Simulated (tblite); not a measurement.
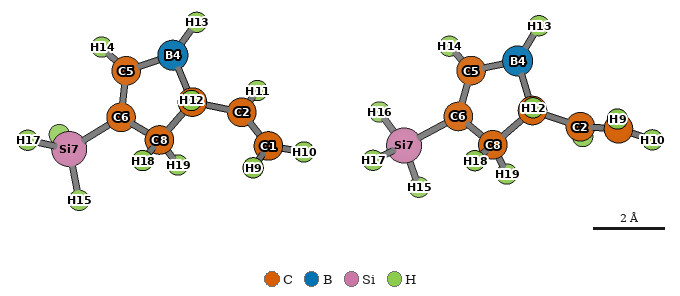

Two geometries of C₆H₁₁BSi, drawn at one scale. One is the start of a relaxation, the other its converged end. Style: ball-and-stick. Shown at a tilt.

All numbers below come from GFN2-xTB geometry optimisation, gas phase (tblite 0.8.0). 

Q: Which of the two is the end point?

A: The right one is the relaxed one. An H atom moves most after the best rigid fit: 1.61 Å. By element the largest moves are H 1.61 Å, C 0.61 Å, B 0.22 Å, Si 0.19 Å. Among the contacts that change: C–C 1.502 → 1.545 Å, C–C 1.465 → 1.498 Å, H–Si 1.493 → 1.466 Å, C–H 1.104 → 1.078 Å. Bond angles that change, for instance: H–C–H 121.0° → 116.2°, C–C–Si 122.1° → 126.8°, Si–C–C 125.0° → 120.4°. Among other motions, torsion angles change about C–C by about 60°, C–Si by about 40°. After 175 geometry steps the energy has fallen by 42.2 kJ/mol. Cost: 2.3 s on 1 thread of Arm Neoverse N1, on a shared host.
